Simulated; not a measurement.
# MgAuC4N4: from a guess to a relaxed structure, part 2 of 3

Where does this trial cell of MgAuC4N4 go when cell and atoms are let free?

DFT PBE, scalar-relativistic, plane waves, PAW.

### Step 4. A loose first relaxation

input.yaml, as its differences from that of step 3:

```diff
@@ -11,3 +11,3 @@
     - { symbol: C, position: [0.81431616, 0.81431616, 0.18568384] }
-    - { symbol: Au, position: [0.0, 0.0, 0.0], spin: 1.0 }
+    - { symbol: Au, position: [0.0, 0.0, 0.0] }
     - { symbol: "N", position: [0.29901201, 0.29901201, 0.29901201] }
@@ -29,4 +29,6 @@
   eigenvalues: true
-  populations: true
-magnetization:
-  spin_polarized: true
+relax:
+  adjacent_minimum: "off"
+  f_tol: 0.04
+  max_steps: 70
+  cell: { stress_tol: 0.4 }
```

Command:

```bash
dft run input.yaml --threads 1 --pin off --max-ram 2560MiB --backend cpu --events-out ev --progress --plain --runs-dir out
```

Output:

```text
Warning: RAYON_NUM_THREADS=1 ignored (pool sized by the plan → 1); use --threads N
[... 11 set-up lines as earlier in the session ...]
Crystal: 10 atoms, lattice volume = 211.769 Å³
Basis set: ecut = 420 eV, 4139 PW (Γ), exchange–correlation on 80×80×80 points (8 copies of the dense FFT grid, shifted against one another)
Bands: 43, of which v1, the nominal top of the filled ones, is band 33 counted from 1 (32 counted from 0)
[... 2 set-up lines as earlier in the session ...]
k-points: 10 of 64 (time reversal used)
[... 12 set-up lines as earlier in the session ...]
SCF iter   1: F=—  HF=-17608.706938 eV  |F-HF|=—  |Δ(HF+E_count)|=         —  Δρ=6.81e-3  dr2=1.11e-1  ethr=1.77e-3  ⟨swp⟩=7.2  Hψ=1896  notcnv=0
preconditioner: auto → LDOS  [metal: Δε(μ)=0.027 eV  Ē_g=11.801 eV  σ=0.100 eV  W_gap=0.15  n_scr=32 (ndim 8)  ℏωp=17.9 eV  f_vac=0.338  D(μ)=16.18/eV (n_scr^D=178)  β→1.0]
SCF iter   2: F=—  HF=-17608.700829 eV  |F-HF|=—  |Δ(HF+E_count)|=   6.11e-3  Δρ=2.63e-3  dr2=3.60e-2  ethr=1.71e-4  ⟨swp⟩=3.0  Hψ=818  notcnv=0  defer=16
SCF iter   3: F=—  HF=-17608.700337 eV  |F-HF|=—  |Δ(HF+E_count)|=   4.92e-4  Δρ=2.66e-3  dr2=3.11e-2  ethr=5.53e-5  ⟨swp⟩=1.0  Hψ=414  notcnv=0  defer=16
SCF iter   4: F=—  HF=-17608.698429 eV  |F-HF|=—  |Δ(HF+E_count)|=   1.91e-3  Δρ=1.92e-3  dr2=1.82e-2  ethr=4.78e-5  ⟨swp⟩=1.0  Hψ=414  notcnv=0  defer=16
SCF iter   5: F=—  HF=-17608.696735 eV  |F-HF|=—  |Δ(HF+E_count)|=   1.69e-3  Δρ=1.81e-3  dr2=1.04e-2  ethr=2.81e-5  ⟨swp⟩=1.2  Hψ=456  notcnv=0  defer=16
SCF iter   6: F=—  HF=-17608.695268 eV  |F-HF|=—  |Δ(HF+E_count)|=   1.47e-3  Δρ=6.21e-4  dr2=1.25e-3  ethr=1.60e-5  ⟨swp⟩=1.8  Hψ=459  notcnv=0  defer=16
SCF iter   7: F=—  HF=-17608.695117 eV  |F-HF|=—  |Δ(HF+E_count)|=   1.51e-4  Δρ=1.20e-4  dr2=2.62e-5  ethr=1.92e-6  ⟨swp⟩=2.0  Hψ=624  notcnv=0  defer=16
SCF iter   8: F=—  HF=-17608.694841 eV  |F-HF|=—  |Δ(HF+E_count)|=   2.77e-4  Δρ=8.16e-5  dr2=1.62e-5  ethr=4.04e-8  ⟨swp⟩=2.0  Hψ=692  notcnv=0  defer=16
SCF iter   9: F=—  HF=-17608.694839 eV  |F-HF|=—  |Δ(HF+E_count)|=   1.64e-6  Δρ=5.07e-5  dr2=6.54e-6  ethr=2.49e-8  ⟨swp⟩=2.0  Hψ=686  notcnv=0  defer=16
SCF iter  10: F=—  HF=-17608.694838 eV  |F-HF|=—  |Δ(HF+E_count)|=   9.43e-7  Δρ=2.31e-5  dr2=1.48e-6  ethr=1.01e-8  ⟨swp⟩=2.0  Hψ=707  notcnv=0  defer=16
SCF iter  11: F=-17608.694838 eV  HF=-17608.694838 eV  |F-HF|=3.21e-8  |Δ(HF+E_count)|=   1.83e-7  Δρ=4.51e-6  dr2=4.89e-8  ethr=1.54e-10  ⟨swp⟩=8.6  Hψ=2048  notcnv=0
SCF 1 converged in 11 iterations: F = -17608.694838 eV  dr2 = 4.89e-8
relax step   1: F+E_penalty+E_count = -17608.69483782 eV  Δ(F+E_penalty+E_count) = +0.000e0 eV  max|allowed force component| = 1.623e0 eV/Å  Δτ_max = 0.0000 Å  P = +5.451 GPa  Ω = 211.769 Å³  (11 SCF iters, dr2 threshold 1.00e-7 eV, accepted)
Crystal: 10 atoms, lattice volume = 221.869 Å³
Basis set: ecut = 420 eV, 4385 PW (Γ), exchange–correlation on 80×80×80 points (8 copies of the dense FFT grid, shifted against one another)
Initial density: handed on by an earlier stage of this run
Initial wavefunctions: those handed on with the density
iter 1 solved again at ethr=8.18e-4 eV; its pass at ethr=3.10e-3 eV (dr2=5.31e-1 eV) is discarded
SCF iter   1: F=—  HF=-17609.592790 eV  |F-HF|=—  |Δ(HF+E_count)|=         —  Δρ=1.99e-2  dr2=5.79e-1  ethr=8.18e-4  ⟨swp⟩=1.0  Hψ=1987  notcnv=0
eigensolver tolerance schedule calibrated: the retry pair's looser diagonalisation under-reported the residual by θ = 0.08 (0.14/decade); ethr = c·dr2/N_el runs at the constant in force after the calibration composes with the one it found (an armed cap, an earlier calibration), c = 5.0e-2
preconditioner: auto → LDOS  [metal: Δε(μ)=0.016 eV  Ē_g=11.624 eV  σ=0.100 eV  W_gap=0.09  n_scr=32 (ndim 8)  ℏωp=17.5 eV  f_vac=0.350  D(μ)=16.92/eV (n_scr^D=178)  β→1.0]
SCF iter   2: F=—  HF=-17609.487744 eV  |F-HF|=—  |Δ(HF+E_count)|=   1.05e-1  Δρ=8.68e-3  dr2=1.61e-1  ethr=4.41e-4  ⟨swp⟩=2.0  Hψ=780  notcnv=0
SCF iter   3: F=—  HF=-17609.484682 eV  |F-HF|=—  |Δ(HF+E_count)|=   3.06e-3  Δρ=6.17e-3  dr2=1.29e-1  ethr=1.23e-4  ⟨swp⟩=2.5  Hψ=779  notcnv=0
SCF iter   4: F=—  HF=-17609.475096 eV  |F-HF|=—  |Δ(HF+E_count)|=   9.59e-3  Δρ=5.21e-3  dr2=9.36e-2  ethr=9.79e-5  ⟨swp⟩=1.0  Hψ=430  notcnv=0
SCF iter   5: F=—  HF=-17609.462721 eV  |F-HF|=—  |Δ(HF+E_count)|=   1.24e-2  Δρ=2.61e-3  dr2=3.47e-2  ethr=7.13e-5  ⟨swp⟩=2.1  Hψ=512  notcnv=0
SCF iter   6: F=—  HF=-17609.459998 eV  |F-HF|=—  |Δ(HF+E_count)|=   2.72e-3  Δρ=2.05e-3  dr2=1.96e-2  ethr=2.65e-5  ⟨swp⟩=2.1  Hψ=710  notcnv=0
SCF iter   7: F=—  HF=-17609.457142 eV  |F-HF|=—  |Δ(HF+E_count)|=   2.86e-3  Δρ=7.01e-4  dr2=2.20e-3  ethr=1.49e-5  ⟨swp⟩=2.4  Hψ=597  notcnv=0
SCF iter   8: F=—  HF=-17609.456941 eV  |F-HF|=—  |Δ(HF+E_count)|=   2.02e-4  Δρ=1.81e-4  dr2=5.26e-5  ethr=1.68e-6  ⟨swp⟩=2.0  Hψ=694  notcnv=0
SCF iter   9: F=—  HF=-17609.456835 eV  |F-HF|=—  |Δ(HF+E_count)|=   1.05e-4  Δρ=4.99e-5  dr2=3.80e-6  ethr=4.01e-8  ⟨swp⟩=2.0  Hψ=744  notcnv=0
SCF iter  10: F=-17609.456836 eV  HF=-17609.456836 eV  |F-HF|=1.61e-8  |Δ(HF+E_count)|=   1.06e-6  Δρ=8.65e-6  dr2=2.37e-7  ethr=7.62e-10  ⟨swp⟩=10.4  Hψ=2054  notcnv=0
SCF 2 converged in 10 iterations: F = -17609.456836 eV  dr2 = 2.37e-7
relax step   2: F+E_penalty+E_count = -17609.45683640 eV  Δ(F+E_penalty+E_count) = -7.620e-1 eV  max|allowed force component| = 6.088e-1 eV/Å  Δτ_max = 0.0725 Å  P = +1.320 GPa  Ω = 221.869 Å³  energy of the carried Pulay correction = -1.712e-2 eV  (10 SCF iters, dr2 threshold 1.00e-6 eV, accepted)
Crystal: 10 atoms, lattice volume = 225.998 Å³
iter 1 solved again at ethr=1.27e-4 eV; its pass at ethr=3.10e-3 eV (dr2=8.29e-2 eV) is discarded
SCF iter   1: F=—  HF=-17609.569693 eV  |F-HF|=—  |Δ(HF+E_count)|=         —  Δρ=8.23e-3  dr2=9.05e-2  ethr=1.27e-4  ⟨swp⟩=1.1  Hψ=1873  notcnv=0
preconditioner: auto → LDOS  [metal: Δε(μ)=0.011 eV  Ē_g=11.494 eV  σ=0.100 eV  W_gap=0.06  n_scr=32 (ndim 8)  ℏωp=17.3 eV  f_vac=0.349  D(μ)=17.54/eV (n_scr^D=202)  β→1.0]
SCF iter   2: F=—  HF=-17609.553098 eV  |F-HF|=—  |Δ(HF+E_count)|=   1.66e-2  Δρ=3.11e-3  dr2=1.90e-2  ethr=1.27e-4  ⟨swp⟩=2.0  Hψ=773  notcnv=0
SCF iter   3: F=—  HF=-17609.553085 eV  |F-HF|=—  |Δ(HF+E_count)|=   1.32e-5  Δρ=2.21e-3  dr2=1.59e-2  ethr=2.93e-5  ⟨swp⟩=2.0  Hψ=671  notcnv=0
SCF iter   4: F=—  HF=-17609.551903 eV  |F-HF|=—  |Δ(HF+E_count)|=   1.18e-3  Δρ=1.80e-3  dr2=1.09e-2  ethr=2.44e-5  ⟨swp⟩=1.0  Hψ=430  notcnv=0
SCF iter   5: F=—  HF=-17609.550702 eV  |F-HF|=—  |Δ(HF+E_count)|=   1.20e-3  Δρ=1.05e-3  dr2=5.14e-3  ethr=1.68e-5  ⟨swp⟩=1.0  Hψ=430  notcnv=0
SCF iter   6: F=—  HF=-17609.550319 eV  |F-HF|=—  |Δ(HF+E_count)|=   3.83e-4  Δρ=8.42e-4  dr2=3.22e-3  ethr=7.91e-6  ⟨swp⟩=1.3  Hψ=433  notcnv=0
SCF iter   7: F=—  HF=-17609.549919 eV  |F-HF|=—  |Δ(HF+E_count)|=   4.00e-4  Δρ=3.18e-4  dr2=6.31e-4  ethr=4.96e-6  ⟨swp⟩=1.1  Hψ=431  notcnv=0
SCF iter   8: F=—  HF=-17609.550058 eV  |F-HF|=—  |Δ(HF+E_count)|=   1.39e-4  Δρ=1.17e-4  dr2=4.92e-5  ethr=9.71e-7  ⟨swp⟩=2.0  Hψ=536  notcnv=0
SCF iter   9: F=—  HF=-17609.550052 eV  |F-HF|=—  |Δ(HF+E_count)|=   5.89e-6  Δρ=2.75e-5  dr2=1.12e-6  ethr=7.57e-8  ⟨swp⟩=2.0  Hψ=729  notcnv=0
SCF iter  10: F=-17609.550052 eV  HF=-17609.550052 eV  |F-HF|=1.62e-8  |Δ(HF+E_count)|=   2.23e-7  Δρ=8.06e-6  dr2=1.02e-7  ethr=1.54e-9  ⟨swp⟩=7.4  Hψ=1823  notcnv=0
SCF 3 converged in 10 iterations: F = -17609.550052 eV  dr2 = 1.02e-7
relax step   3: F+E_penalty+E_count = -17609.55005207 eV  Δ(F+E_penalty+E_count) = -9.322e-2 eV  max|allowed force component| = 1.324e-1 eV/Å  Δτ_max = 0.0317 Å  P = +0.490 GPa  Ω = 225.998 Å³  energy of the carried Pulay correction = -2.389e-2 eV  (10 SCF iters, dr2 threshold 1.00e-6 eV, accepted)
Crystal: 10 atoms, lattice volume = 228.016 Å³
Basis set: ecut = 420 eV, 4457 PW (Γ), exchange–correlation on 80×80×80 points (8 copies of the dense FFT grid, shifted against one another)
iter 1 solved again at ethr=2.00e-5 eV; its pass at ethr=3.10e-3 eV (dr2=1.30e-2 eV) is discarded
SCF iter   1: F=—  HF=-17609.558591 eV  |F-HF|=—  |Δ(HF+E_count)|=         —  Δρ=2.82e-3  dr2=1.17e-2  ethr=2.00e-5  ⟨swp⟩=2.2  Hψ=1706  notcnv=0
preconditioner: auto → LDOS  [metal: Δε(μ)=0.010 eV  Ē_g=11.427 eV  σ=0.100 eV  W_gap=0.05  n_scr=32 (ndim 8)  ℏωp=17.2 eV  f_vac=0.353  D(μ)=17.71/eV (n_scr^D=202)  β→1.0]
SCF iter   2: F=—  HF=-17609.556497 eV  |F-HF|=—  |Δ(HF+E_count)|=   2.09e-3  Δρ=1.23e-3  dr2=3.73e-3  ethr=1.80e-5  ⟨swp⟩=2.0  Hψ=599  notcnv=0
SCF iter   3: F=—  HF=-17609.556443 eV  |F-HF|=—  |Δ(HF+E_count)|=   5.44e-5  Δρ=8.88e-4  dr2=2.89e-3  ethr=5.74e-6  ⟨swp⟩=1.3  Hψ=501  notcnv=0
SCF iter   4: F=—  HF=-17609.556290 eV  |F-HF|=—  |Δ(HF+E_count)|=   1.53e-4  Δρ=7.80e-4  dr2=2.26e-3  ethr=4.45e-6  ⟨swp⟩=1.0  Hψ=430  notcnv=0
SCF iter   5: F=—  HF=-17609.556012 eV  |F-HF|=—  |Δ(HF+E_count)|=   2.78e-4  Δρ=4.28e-4  dr2=9.01e-4  ethr=3.48e-6  ⟨swp⟩=1.0  Hψ=430  notcnv=0
SCF iter   6: F=—  HF=-17609.556275 eV  |F-HF|=—  |Δ(HF+E_count)|=   2.63e-4  Δρ=3.05e-4  dr2=4.24e-4  ethr=1.39e-6  ⟨swp⟩=1.6  Hψ=495  notcnv=0
SCF iter   7: F=—  HF=-17609.556226 eV  |F-HF|=—  |Δ(HF+E_count)|=   4.88e-5  Δρ=1.06e-4  dr2=6.29e-5  ethr=6.52e-7  ⟨swp⟩=1.6  Hψ=475  notcnv=0
SCF iter   8: F=—  HF=-17609.556219 eV  |F-HF|=—  |Δ(HF+E_count)|=   6.64e-6  Δρ=2.56e-5  dr2=2.19e-6  ethr=9.67e-8  ⟨swp⟩=1.9  Hψ=471  notcnv=0
SCF iter   9: F=-17609.556219 eV  HF=-17609.556219 eV  |F-HF|=7.79e-9  |Δ(HF+E_count)|=   4.01e-8  Δρ=4.57e-6  dr2=3.53e-8  ethr=1.54e-9  ⟨swp⟩=7.1  Hψ=1891  notcnv=0
SCF 4 converged in 9 iterations: F = -17609.556219 eV  dr2 = 3.53e-8
relax step   4: F+E_penalty+E_count = -17609.55621914 eV  Δ(F+E_penalty+E_count) = -6.167e-3 eV  max|allowed force component| = 1.766e-2 eV/Å  Δτ_max = 0.0110 Å  P = +0.084 GPa  Ω = 228.016 Å³  energy of the carried Pulay correction = -2.716e-2 eV  (9 SCF iters, dr2 threshold 1.00e-6 eV, accepted)
Basis set: ecut = 420 eV, 4457 PW (Γ), exchange–correlation on 90×90×90 points (8 copies of the dense FFT grid, shifted against one another)
Initial wavefunctions: pseudopotential atomic-orbital guess (no wavefunctions were taken with the density)
iter 1 solved again at ethr=2.06e-7 eV; its pass at ethr=3.10e-3 eV (dr2=1.34e-4 eV) is discarded
SCF iter   1: F=—  HF=-17609.590902 eV  |F-HF|=—  |Δ(HF+E_count)|=         —  Δρ=3.89e-4  dr2=5.13e-5  ethr=2.06e-7  ⟨swp⟩=4.1  Hψ=3141  notcnv=0
preconditioner: auto → LDOS  [metal: Δε(μ)=0.009 eV  Ē_g=11.488 eV  σ=0.100 eV  W_gap=0.05  n_scr=32 (ndim 8)  ℏωp=17.2 eV  f_vac=0.349  D(μ)=17.77/eV (n_scr^D=202)  β→1.0]
SCF iter   2: F=—  HF=-17609.595124 eV  |F-HF|=—  |Δ(HF+E_count)|=   4.22e-3  Δρ=4.73e-5  dr2=2.18e-6  ethr=7.90e-8  ⟨swp⟩=2.0  Hψ=680  notcnv=0
SCF iter   3: F=—  HF=-17609.595043 eV  |F-HF|=—  |Δ(HF+E_count)|=   8.05e-5  Δρ=9.52e-6  dr2=2.22e-7  ethr=3.35e-9  ⟨swp⟩=2.0  Hψ=635  notcnv=0
SCF iter   4: F=—  HF=-17609.595043 eV  |F-HF|=—  |Δ(HF+E_count)|=   2.25e-8  Δρ=6.64e-6  dr2=1.50e-7  ethr=3.42e-10  ⟨swp⟩=2.3  Hψ=562  notcnv=0
SCF iter   5: F=—  HF=-17609.595043 eV  |F-HF|=—  |Δ(HF+E_count)|=   9.50e-9  Δρ=5.72e-6  dr2=1.11e-7  ethr=2.30e-10  ⟨swp⟩=1.0  Hψ=430  notcnv=0
SCF iter   6: F=—  HF=-17609.595043 eV  |F-HF|=—  |Δ(HF+E_count)|=   7.52e-9  Δρ=4.07e-6  dr2=6.99e-8  ethr=1.71e-10  ⟨swp⟩=1.0  Hψ=430  notcnv=0
SCF iter   7: F=—  HF=-17609.595043 eV  |F-HF|=—  |Δ(HF+E_count)|=   8.76e-9  Δρ=3.14e-6  dr2=3.55e-8  ethr=1.08e-10  ⟨swp⟩=2.5  Hψ=602  notcnv=0
SCF iter   8: F=—  HF=-17609.595043 eV  |F-HF|=—  |Δ(HF+E_count)|=   4.47e-9  Δρ=1.46e-6  dr2=1.12e-8  ethr=5.45e-11  ⟨swp⟩=1.0  Hψ=430  notcnv=0
SCF iter   9: F=-17609.595043 eV  HF=-17609.595043 eV  |F-HF|=1.85e-9  |Δ(HF+E_count)|=  8.66e-10  Δρ=7.19e-7  dr2=2.02e-9  ethr=9.85e-12  ⟨swp⟩=4.7  Hψ=1390  notcnv=0
SCF 5 converged in 9 iterations: F = -17609.595043 eV  dr2 = 2.02e-9
relax step   5: F+E_penalty+E_count = -17609.59504328 eV  Δ(F+E_penalty+E_count) = -3.882e-2 eV  max|allowed force component| = 1.900e-2 eV/Å  Δτ_max = 0.0000 Å  P = +0.323 GPa  Ω = 228.016 Å³  stress off target by 3.23e-1 GPa  SCF on the basis re-selected at this cell (its energy is not comparable with the rows above)  (9 SCF iters)
basis re-selected at this cell: Δ(F+E_penalty+E_count) = -3.882e-2 eV, ΔP = +0.239 GPa vs the last step (what re-selecting the basis moved, of the pressure what is left beyond the Pulay correction that the steps carried, after the strain that the cell walked since its last selection, with what the two solves' SCF thresholds leave and, on support functions, any second-order correction that the steps lacked; it is no measure of the basis error at this ecutwfc). The dense FFT grid was sized anew with the basis: this SCF ran on 45×45×45 points, the steps before it on 40×40×40, so part of this shift can come from that change (see relax.cell in the input reference). This SCF's stress stands 3.23e-1 GPa from its target on what of the cell is left free (relax.cell.stress_tol is 4.00e-1 GPa) and its largest allowed force component is 1.90e-2 eV/Å (relax.f_tol is 4.00e-2 eV/Å): within both
SCF converged after 9 iterations
Free energy (F): -17609.595043 eV
Harris-Foulkes:  -17609.595043 eV  (|F-HF|=1.85e-9)
Internal energy: -17609.506225 eV  (E = F + TS)
E sigma→0 (E₀):  -17609.550634 eV
Entropy (-TS):   -0.088818 eV (-8.882 meV/atom)
Fermi energy:    -0.499491 eV
--- Per-component energies (eV) ---
  E_band       = -1238.232726
  E_kinetic    = 1529.059979
  E_local      = -8472.446678  (includes V_loc(G=0)·N_el)
  E_nonlocal   = 468.785644
  E_hartree    = 3279.432749
  E_xc         = -674.634699
  E_vxc        = -834.989611  (∫ρ·V_xc dr)
  E_paw        = -10902.365471  (= ΣΔE_a)
  E_vpaw       = -487.510412  (= ΣTr[D̂ρ^β])
  E_aug_tail   = 0.001827  (compensation charges beyond the density's cutoff)
  E_ewald      = -2837.339576
  E_smearing   = -0.088818  (= −TS)
  E_closure    = -0.000000  (closes the sum)
  Σ components = -17609.595043   (vs F -17609.595043, Δ=0.00e0)
--- Forces (eV/Å), atoms counted from 1 ---
  atom   1  Mg    -0.00000000    -0.00000000     0.00000000
  atom   2  C      0.01899906     0.01899906     0.01899906
  atom   3  C      0.01899906    -0.01899906    -0.01899906
  atom   4  C     -0.01899906     0.01899906    -0.01899906
  atom   5  C     -0.01899906    -0.01899906     0.01899906
  atom   6  Au     0.00000000     0.00000000     0.00000000
  atom   7  N     -0.00615804    -0.00615804    -0.00615804
  atom   8  N     -0.00615804     0.00615804     0.00615804
  atom   9  N      0.00615804    -0.00615804     0.00615804
  atom  10  N      0.00615804     0.00615804    -0.00615804
  max |Σ_I F_I| component: 2.95e-17 eV/Å
--- Stress (GPa, compression-positive) ---
        0.323423       0.000000       0.000000
        0.000000       0.323423      -0.000000
        0.000000      -0.000000       0.323423
  P = ⅓ Tr σ = 0.3234 GPa (3.234 kbar)
--- Band table (eV; the first three rows and the last of 10) ---
  k-point 0: bands = ["-105.5193", "-73.7366", "-56.9171", "-56.9171", "-56.9171", "-40.4942", "-40.4942", "-40.4942", "-16.8932", "-16.7995", "-16.7995", "-16.7995", "-7.5777", "-6.7669", "-6.7669", "-6.7669", "-5.4898", "-4.7165", "-4.7165", "-4.7165", "-4.4175", "-4.4175", "-2.9462", "-2.9462", "-2.9462", "-2.8067", "-2.8067", "-2.8067", "-2.5095", "-2.5095", "-0.6978", "-0.6978", "-0.6978", "4.6172", "4.6172", "4.6172", "5.2516", "5.2516", "5.6743", "5.8972", "5.8972", "5.8972", "7.6673"]
  k-point 1: bands = ["-105.5193", "-73.7366", "-56.9171", "-56.9171", "-56.9171", "-40.4942", "-40.4942", "-40.4942", "-16.8818", "-16.8109", "-16.7994", "-16.7994", "-7.4950", "-6.9121", "-6.7689", "-6.7689", "-5.4622", "-4.7041", "-4.7041", "-4.6485", "-4.3894", "-4.3632", "-3.1278", "-2.9799", "-2.9747", "-2.9747", "-2.8392", "-2.8392", "-2.4502", "-2.3600", "-0.6832", "-0.6027", "-0.6027", "4.6293", "4.6293", "4.7070", "5.2036", "5.2898", "5.7560", "5.7560", "5.8094", "6.0173", "7.6939"]
  k-point 2: bands = ["-105.5193", "-73.7366", "-56.9171", "-56.9171", "-56.9171", "-40.4942", "-40.4942", "-40.4942", "-16.8642", "-16.8284", "-16.7994", "-16.7994", "-7.3446", "-7.1179", "-6.7708", "-6.7708", "-5.4428", "-4.6914", "-4.6914", "-4.5910", "-4.3587", "-4.2725", "-3.3123", "-3.0989", "-3.0097", "-3.0097", "-2.8619", "-2.8619", "-2.4103", "-2.2666", "-0.6707", "-0.5094", "-0.5094", "4.6431", "4.6431", "4.8576", "5.0996", "5.3445", "5.6163", "5.6163", "5.7079", "6.8291", "6.9823"]
  k-point 9: bands = ["-105.5193", "-73.7366", "-56.9171", "-56.9171", "-56.9171", "-40.4942", "-40.4942", "-40.4942", "-16.8574", "-16.8105", "-16.8105", "-16.8105", "-7.6108", "-6.7643", "-6.7643", "-6.7643", "-5.3828", "-4.7766", "-4.7766", "-4.7766", "-4.2663", "-4.2663", "-3.3150", "-3.3150", "-3.3150", "-2.7029", "-2.7029", "-2.7029", "-2.2887", "-2.2887", "-0.6402", "-0.6402", "-0.6402", "4.9687", "4.9687", "4.9687", "5.3308", "5.3308", "5.8129", "5.8129", "5.8129", "7.0757", "7.5936"]
--- Relaxed structure (4 steps of the walk, 4 accepted, 1 SCFs on fresh bases) ---
  F+E_penalty+E_count = -17609.59504328 eV   max|allowed force component| = 1.900e-2 eV/Å   (the final SCF, on the basis selected at the relaxed cell)
  cell:  # Å, volume = 228.0163 Å³
    - [6.109260629400436, 9.509279100411977e-34, 1.6771639932372177e-33]
    - [3.4867356701510585e-33, 6.109260629400436, -1.1876567990387953e-32]
    - [4.951244898695519e-33, -1.0849405353381428e-32, 6.109260629400436]
  atoms:
    - { symbol: Mg, position: [0.5, 0.5, 0.5] }
    - { symbol: C, position: [0.19684318255554437, 0.19684318255554437, 0.19684318255554437] }
    - { symbol: C, position: [0.19684318255554434, 0.8031568174444554, 0.8031568174444554] }
    - { symbol: C, position: [0.8031568174444554, 0.19684318255554437, 0.8031568174444554] }
    - { symbol: C, position: [0.8031568174444554, 0.8031568174444554, 0.19684318255554437] }
    - { symbol: Au, position: [3.7834346727390764e-19, 5.384118572744054e-19, 7.275835909113578e-20] }
    - { symbol: N, position: [0.30717335497709125, 0.30717335497709125, 0.30717335497709125] }
    - { symbol: N, position: [0.30717335497709125, 0.6928266450229089, 0.6928266450229089] }
    - { symbol: N, position: [0.6928266450229089, 0.30717335497709125, 0.6928266450229089] }
    - { symbol: N, position: [0.6928266450229089, 0.6928266450229089, 0.30717335497709125] }
```

Wall time 89 s (1 thread of Intel Xeon at 2.50GHz (Skylake/Cascade Lake), shared host); peak memory 0.49 GiB.

Step by step:

```
step  energy from step 1 (eV/cell)  largest force component (eV/Å)  pressure (GPa)  volume (Å³)
   1                        0.0000                          1.6226            5.45       211.77
   2                       -0.7620                          0.6088            1.32       221.87
   3                       -0.8552                          0.1324            0.49       226.00
   4                       -0.8614                          0.0177            0.08       228.02
   5                       -0.9002                          0.0190            0.32       228.02
```

Step 1 is the start. Step 5 repeats the geometry before it on a plane-wave basis chosen anew for that cell, so its energy need not be comparable with the rows above.

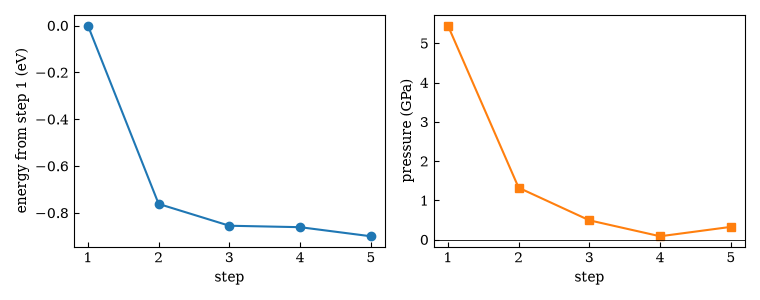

Energy and pressure along the relaxation.

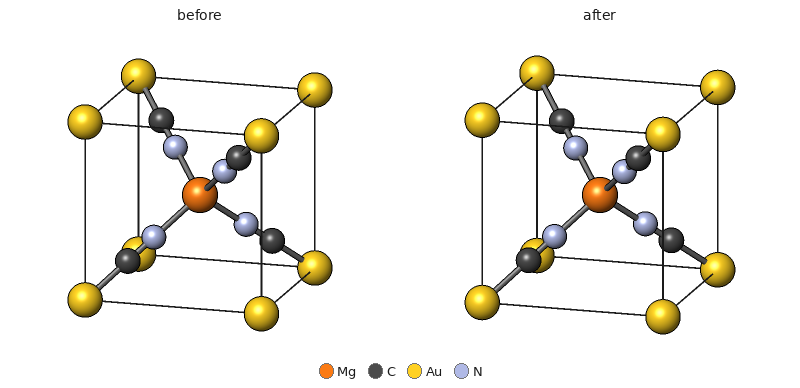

The structure before (left) and after (right) the relaxation, drawn at the same scale.

|  | before | after | change |
| --- | --- | --- | --- |
| a (Å) | 5.961 | 6.109 | +2.5 % |
| b (Å) | 5.961 | 6.109 | +2.5 % |
| c (Å) | 5.961 | 6.109 | +2.5 % |
| volume (Å³/atom) | 21.18 | 22.80 | +7.7 % |
| shortest distance (Å) | 1.170 | 1.167 | -0.2 % |
| space group (0.01 Å) | P-43m | P-43m | same |

The run keeps the 24 symmetry operations of the start, so it could not have lowered the symmetry.

[end of part 2 of 3]
